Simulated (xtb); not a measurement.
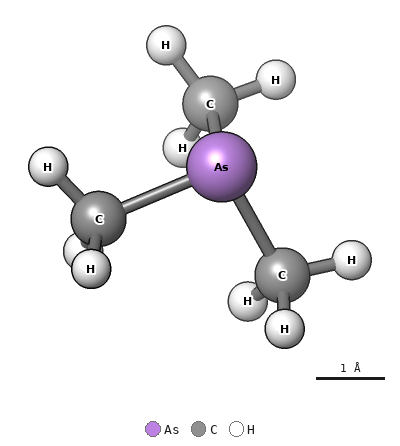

The structure as given in the input (ball-and-stick view, seen at a tilt). Bond lengths as drawn: As–C 1.98 Å and C–H 1.09 Å.

## Frequency calculation, with input and output: C3H9As (part 1 of 2)

The run: frequency calculation of C3H9As, SMILES C[As](C)C. Method and program: GFN1-xTB (xtb 6.7.1).

The geometry was optimised with GFN1-xTB.

The input (geom.xyz):
```
13

As     0.00296     0.00261     1.07881
C      1.69690    -0.00574     0.05214
H      2.29853     0.86709     0.29670
H      1.51669    -0.00197    -1.02184
H      2.28716    -0.88747     0.29244
C     -0.84320     1.47241     0.05548
H     -0.76065     1.31443    -1.01883
H     -0.37515     2.42519     0.29367
H     -1.89900     1.55547     0.30448
C     -0.85319    -1.46624     0.06246
H     -1.91144    -1.53514     0.30532
H     -0.39761    -2.42223     0.31176
H     -0.76200    -1.31842    -1.01260
```

File xtb.inp:
```
$hess
   step=0.02
$end
```

Hardware: 1 thread of Intel Xeon @ 2.50GHz (Skylake/Cascade Lake), 189 GiB of memory available, shared host.

Launch command:
```bash
xtb geom.xyz --gfn 1 --hess --input xtb.inp -P 1 | tee run.log
```

Output:
```
* xtb version 6.7.1
   ID    Z sym.   atoms
    1   33 As     1
    2    6 C      2, 6, 10
    3    1 H      3-5, 7-9, 11-13

           -------------------------------------------------
          |                Calculation Setup                |
           -------------------------------------------------

          program call               : xtb geom.xyz --gfn 1 --hess --input xtb.inp -P 1
          coordinate file            : geom.xyz
          omp threads                :                     1

           -------------------------------------------------
          |                 G F N 1 - x T B                 |
           -------------------------------------------------

      * Hamiltonian:
        H0-scaling (s, p, d)           1.850000    2.250000    2.000000
        zeta-weighting                 0.000000
      * Dispersion:
        s8                             2.400000
        a1                             0.630000
        a2                             5.000000
        s9                             0.000000
      * Repulsion:
        kExp                           1.500000
        rExp                           1.000000
      * Coulomb:
        alpha                          2.000000
        third order                    atomic
        anisotropic                    false
      * Halogen bond correction:
        rad-scale                      1.300000
        damping                        0.440000

          ...................................................
          :                      SETUP                      :
          :.................................................:
          :  # basis functions                  40          :
          :  # atomic orbitals                  39          :
          :  # shells                           27          :
          :  # electrons                        26          :
          :  # halogen bonds                     0          :
          :  max. iterations                   250          :
          :  Hamiltonian                  GFN1-xTB          :
          :  restarted?                      false          :
          :  GBSA solvation                  false          :
          :  PC potential                    false          :
          :  electronic temp.          300.0000000     K    :
          :  accuracy                    1.0000000          :
          :  -> integral cutoff          0.2500000E+02      :
          :  -> integral neglect         0.1000000E-07      :
          :  -> SCF convergence          0.1000000E-05 Eh   :
          :  -> wf. convergence          0.2000000E-04 e    :
          :  Broyden damping             0.4000000          :
          :  net charge                          0          :
          :  unpaired electrons                  0          :
          ...................................................

 iter      E             dE          RMSdq      gap      omega  full diag
   1    -13.6406169 -0.136406E+02  0.721E+00    5.85       0.0  T
   2    -13.4911767  0.149440E+00  0.451E+00    6.04       1.0  T
   3    -12.4752766  0.101590E+01  0.592E+00    4.72       1.0  T
   4    -13.5903571 -0.111508E+01  0.178E+00    5.98       1.0  T
   5    -13.7017982 -0.111441E+00  0.410E-01    6.05       1.0  T
   6    -13.7056500 -0.385187E-02  0.241E-01    6.03       1.0  T
   7    -13.7078981 -0.224808E-02  0.547E-02    6.04       1.0  T
   8    -13.7080161 -0.117972E-03  0.483E-03    6.04       5.7  T
   9    -13.7080169 -0.827117E-06  0.135E-03    6.04      20.6  T
  10    -13.7080170 -0.625367E-07  0.341E-04    6.04      81.2  T
  11    -13.7080170 -0.444686E-08  0.417E-05    6.04     664.8  T
  12    -13.7080170 -0.746194E-10  0.146E-06    6.04   19003.3  T

   *** convergence criteria satisfied after 12 iterations ***

         #    Occupation            Energy/Eh            Energy/eV
      -------------------------------------------------------------
         1        2.0000           -0.7299708             -19.8635
       ...           ...                  ...                  ...
         7        2.0000           -0.5182016             -14.1010
         8        2.0000           -0.5065770             -13.7847
         9        2.0000           -0.5065614             -13.7842
        10        2.0000           -0.5027211             -13.6797
        11        2.0000           -0.4490773             -12.2200
        12        2.0000           -0.4490711             -12.2198
        13        2.0000           -0.4086012             -11.1186 (HOMO)
        14                         -0.1866662              -5.0794 (LUMO)
        15                         -0.1866606              -5.0793
        16                         -0.1251298              -3.4050
        17                         -0.1056514              -2.8749
        18                         -0.1056437              -2.8747
       ...                                ...                  ...
        39                          0.6198863              16.8680
      -------------------------------------------------------------
                  HL-Gap            0.2219351 Eh            6.0392 eV
             Fermi-level           -0.2976337 Eh           -8.0990 eV

 SCC (total)                   0 d,  0 h,  0 min,  0.026 sec
 SCC setup                      ...        0 min,  0.000 sec (  0.677%)
 Dispersion                     ...        0 min,  0.000 sec (  0.340%)
 classical contributions        ...        0 min,  0.000 sec (  0.151%)
 integral evaluation            ...        0 min,  0.006 sec ( 21.396%)
 iterations                     ...        0 min,  0.008 sec ( 31.175%)
 molecular gradient             ...        0 min,  0.012 sec ( 44.820%)
 printout                       ...        0 min,  0.000 sec (  1.341%)

         :::::::::::::::::::::::::::::::::::::::::::::::::::::
         ::                     SUMMARY                     ::
         :::::::::::::::::::::::::::::::::::::::::::::::::::::
         :: total energy             -13.547062640989 Eh    ::
         :: gradient norm              0.000021059707 Eh/a0 ::
         :: HOMO-LUMO gap              6.039160250066 eV    ::
         ::.................................................::
         :: SCC energy               -13.708016997019 Eh    ::
         :: -> electrostatic           0.003843721010 Eh    ::
         :: repulsion energy           0.165359278545 Eh    ::
         :: dispersion energy         -0.004404922515 Eh    ::
         :: halogen bond corr.         0.000000000000 Eh    ::
         :: add. restraining           0.000000000000 Eh    ::
         :: total charge               0.000000000000 e     ::
         :::::::::::::::::::::::::::::::::::::::::::::::::::::

           -------------------------------------------------
          |                Numerical Hessian                |
           -------------------------------------------------
step length          :   0.02000
SCC accuracy         :   0.30000
Hessian scale factor :   1.00000
frozen atoms in %    :   0.00000    0
RMS gradient         :   0.00002
estimated CPU  time      0.03 min

writing file <hessian>.

 projected vibrational frequencies (cm⁻¹)
eigval :       -0.00    -0.00    -0.00     0.00     0.00     0.00
eigval :      116.90   134.19   135.36   206.21   206.32   235.18
eigval :      566.17   567.31   567.32   740.01   765.10   765.27
eigval :      836.90   837.03   842.69  1293.03  1293.13  1299.07
eigval :     1434.74  1438.01  1438.01  1446.23  1446.42  1449.68
eigval :     3021.42  3021.54  3021.83  3061.55  3061.70  3062.61
eigval :     3070.70  3071.13  3071.26
           -------------------------------------------------
          |                Property Printout                |
           -------------------------------------------------

    * Orbital Energies and Occupations

         #    Occupation            Energy/Eh            Energy/eV
      -------------------------------------------------------------
         1        2.0000           -0.7299708             -19.8635
         2        2.0000           -0.6168724             -16.7860
         3        2.0000           -0.6168699             -16.7859
         4        2.0000           -0.6058455             -16.4859
         5        2.0000           -0.5255996             -14.3023
         6        2.0000           -0.5182123             -14.1013
         7        2.0000           -0.5182016             -14.1010
         8        2.0000           -0.5065770             -13.7847
         9        2.0000           -0.5065614             -13.7842
        10        2.0000           -0.5027211             -13.6797
        11        2.0000           -0.4490773             -12.2200
        12        2.0000           -0.4490711             -12.2198
        13        2.0000           -0.4086012             -11.1186 (HOMO)
        14                         -0.1866661              -5.0794 (LUMO)
        15                         -0.1866606              -5.0793
        16                         -0.1251298              -3.4050
        17                         -0.1056514              -2.8749
        18                         -0.1056437              -2.8747
        19                         -0.1020437              -2.7768
        20                         -0.0898796              -2.4457
        21                         -0.0898424              -2.4447
        22                         -0.0409220              -1.1135
        23                         -0.0377718              -1.0278
        24                         -0.0377342              -1.0268
       ...                                ...                  ...
        39                          0.6198864              16.8680
      -------------------------------------------------------------
                  HL-Gap            0.2219351 Eh            6.0392 eV
             Fermi-level           -0.2976337 Eh           -8.0990 eV

  Mulliken/CM5 charges         n(s)   n(p)   n(d)
     1As    0.12576  0.06301   1.854  2.932  0.088
     2C    -0.14416 -0.28151   1.034  3.110  0.000
     3H     0.03309  0.08574   0.967  0.000  0.000
     4H     0.03602  0.08897   0.964  0.000  0.000
     5H     0.03314  0.08580   0.967  0.000  0.000
     6C    -0.14416 -0.28151   1.034  3.110  0.000
     7H     0.03602  0.08897   0.964  0.000  0.000
     8H     0.03313  0.08578   0.967  0.000  0.000
     9H     0.03310  0.08575   0.967  0.000  0.000
    10C    -0.14416 -0.28151   1.034  3.110  0.000
    11H     0.03314  0.08579   0.967  0.000  0.000
    12H     0.03308  0.08573   0.967  0.000  0.000
    13H     0.03602  0.08897   0.964  0.000  0.000

Wiberg/Mayer (AO) data.
largest (>0.10) Wiberg bond orders for each atom

 ---------------------------------------------------------------------------
     #   Z sym  total        # sym  WBO       # sym  WBO       # sym  WBO
```
